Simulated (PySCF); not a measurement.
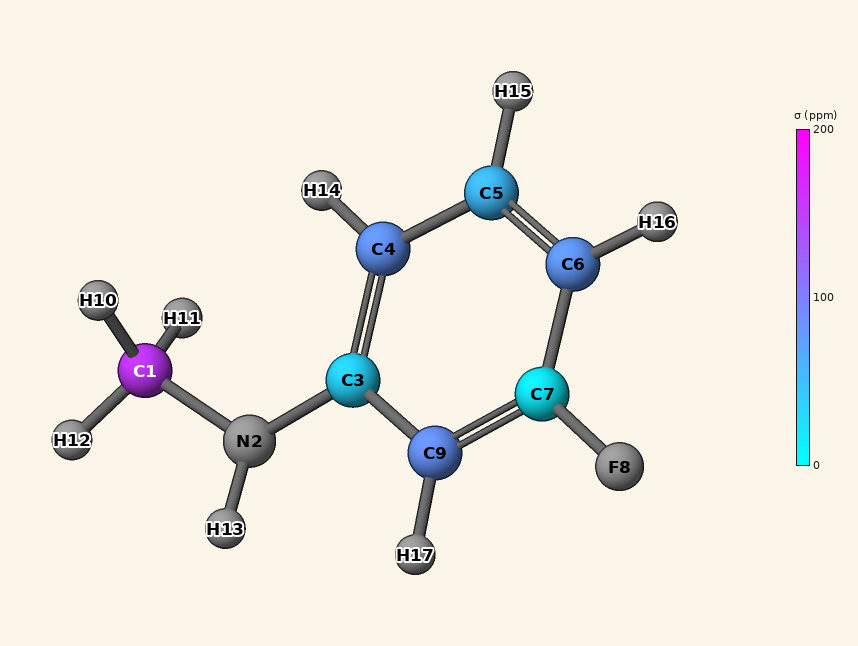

Atoms are coloured by their isotropic NMR shieldings (C only, the others grey). Geometry: an end point of a reaction path computed with GFN2-xTB. Method: GIAO PBE0/pcSseg-1 NMR shielding, non-relativistic, gas phase (PySCF 2.14.0).

Which C atom is the most shielded (lowest chemical shift)?

Answer. C1 (155.0 ppm).

Which C atom is the least shielded (highest chemical shift)?

Answer. C7 (12.7 ppm).

How wide is the range of C shifts?

Answer. 142.3 ppm.

List the isotropic NMR shieldings of the C atoms.

```csv
atom,σ (ppm)
C1,155.0
C3,31.9
C4,80.0
C5,50.3
C6,78.1
C7,12.7
C9,82.1
```

Cost: the PBE0/pcSseg-1 NMR shielding run behind this (17 atoms in its input) needed 25 s on one thread of Arm Neoverse V1, with a peak memory of 0.87 GiB. The host was shared, so the time is rough.
